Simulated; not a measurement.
# States layer by layer in Zr₂CCl₂ MXene monolayer

The density of states of Zr₂CCl₂ MXene monolayer, projected onto the atoms of each layer (PBE-D3(BJ), 18 × 18 k-points in the plane). Symbols along the top name the layers, the dashed line is the Fermi level. The brightest or darkest 1 % of values share one colour.

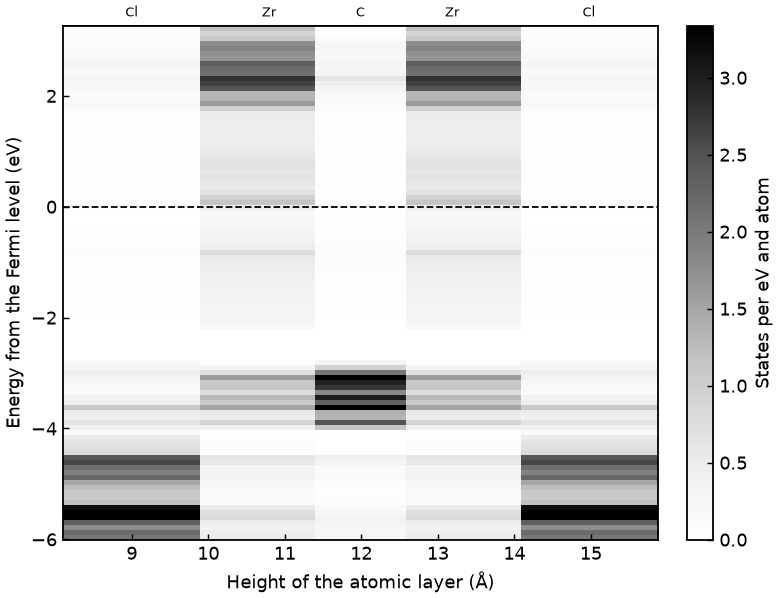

Within 1 eV of the Fermi level the Zr layers at 10.8 and 13.2 Å have the most states, 0.54 per eV and atom, and several layers, among them the Cl one at 9.0 Å, the fewest, 0.05. Only some of the empty bands were computed, so the map stops below the last of them and may lack states near its top. The sheet is a model: the run doesn't tell whether it can be made.

The run (SCF, bands and DOS, PBE-D3(BJ), Zr2CCl2, 5 atoms, k-mesh 18×18×1, cutoff 420 eV) took 24 s on 2 threads of Arm Neoverse V2, shared host.
